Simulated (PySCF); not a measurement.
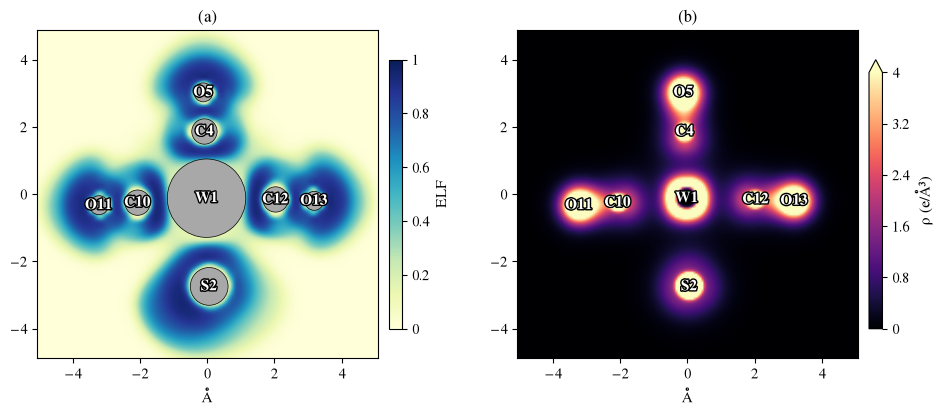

Figure 1: C$_{5}$HO$_{5}$SW (SMILES [O+]#[C-]->[W-]([SH])(<-[C-]#[O+])(<-[C-]#[O+])(<-[C-]#[O+])<-[C-]#[O+]) (charge −1). (a) ELF; (b) electron density on the plane of atoms C4, W1 and C10. Grey discs cover the atomic cores in the ELF map.

Geometry: PBE0-D3(BJ)/def2-SVP; core potentials replace the inner electrons of W.

Method: PySCF 2.14.0, PBE0/def2-SVPD, SCF density, gas phase, scalar-relativistic core potentials on the heavy atoms.

The calculation's input:

```
{"job": {"kind": "uv", "xc": "PBE0", "basis": "def2-SVPD", "ip": false, "nstates": 10}, "charge": -1, "multiplicity": 1}
W      0.079157     0.059877    -0.084653
S      0.044607     0.030937     2.540615
H     -1.002471    -0.807598     2.707909
C      0.121457     0.083520    -2.068680
O      0.145015     0.093928    -3.233482
C      2.131698     0.067164     0.010250
O      3.282253     0.069251     0.062000
C     -1.973745     0.057564    -0.037588
O     -3.124925     0.055167     0.005923
C      0.081303     2.113008     0.008529
O      0.078309     3.263021     0.062922
C      0.081656    -1.994024    -0.007383
O      0.086317    -3.143925     0.055839
```

Command:

```sh
OMP_NUM_THREADS=1 python probes_run.py task.json out
```

Question: Interpret the plot.

Answer:
- The plane passes through W, S, C and O nuclei.
- C–O (1.15 Å): ρ at the midpoint is about 3.8 e/Å³; the ELF peaks at about 0.85 between the atoms: a multiple bond.
- C–W (1.98 Å): ρ at the midpoint is about 0.88 e/Å³; the ELF peaks at about 0.90 in the valence shell of C, 0.6 Å from its nucleus, and is about 0.20 at the midpoint.
- W–S (2.63 Å): ρ is about 0.36 e/Å³ halfway; the ELF peaks at about 0.90 in the valence shell of S, 0.9 Å from its nucleus, and is about 0.35 at the midpoint.
- C–W (2.06 Å): ρ is about 0.75 e/Å³ halfway; the ELF peaks at about 0.95 in the valence shell of C, 0.6 Å from its nucleus, and is about 0.20 at the midpoint.
- The ELF also peaks beside O11, O13 and O5, away from the bonds: lone-pair regions.

The TDDFT PBE0/def2-SVPD run behind this (13 atoms in its input) took 3.3 min (wall time) on one thread of Intel Xeon at 2.7 GHz, with a peak memory of 1.5 GiB. The host was shared with other jobs.
